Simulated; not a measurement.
```sh
dft run in.yaml --threads 2 --pin off --events-out ev --progress --plain --max-ram 4352MiB
```

```yaml
crystal:
  periodic: [false, false, false]
  atoms:
    - {symbol: B, position_ang: [-0.173802, 1.373335, -0.154048]}
    - {symbol: C, position_ang: [0.323141, 0.160112, 0.579160]}
    - {symbol: F, position_ang: [0.992830, 0.253092, 1.750234]}
    - {symbol: Si, position_ang: [-0.014466, -1.372138, -0.172345]}
    - {symbol: H, position_ang: [-0.757109, 1.189423, -1.184089]}
    - {symbol: H, position_ang: [-0.001436, 2.481056, 0.260919]}
    - {symbol: H, position_ang: [-0.749233, -1.390864, -1.447121]}
    - {symbol: H, position_ang: [0.380072, -2.694015, 0.367287]}
basis:
  gaussian: {orbitals: def2-TZVPP}
hamiltonian: {xc: pbe, dispersion: d4}
```

Describe the molecule in this file.

It has 8 atoms: 1 carbon, 4 hydrogen, 1 boron, 1 fluorine and 1 silicon (CH₄BFSi). The point group is Cs. All atoms lie on one plane. Coordination: 1 B trigonal planar; 1 C trigonal planar; 1 Si trigonal planar.

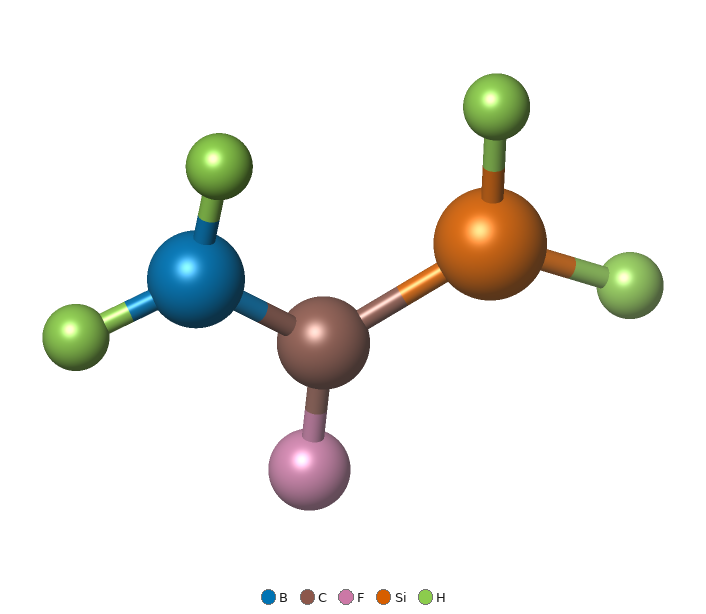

Run time: the PBE-D4/def2-TZVPP run behind this (8 atoms in its input) took 2 s of wall time on 2 threads of Arm Neoverse V2. The host was shared, and the program was a development build.
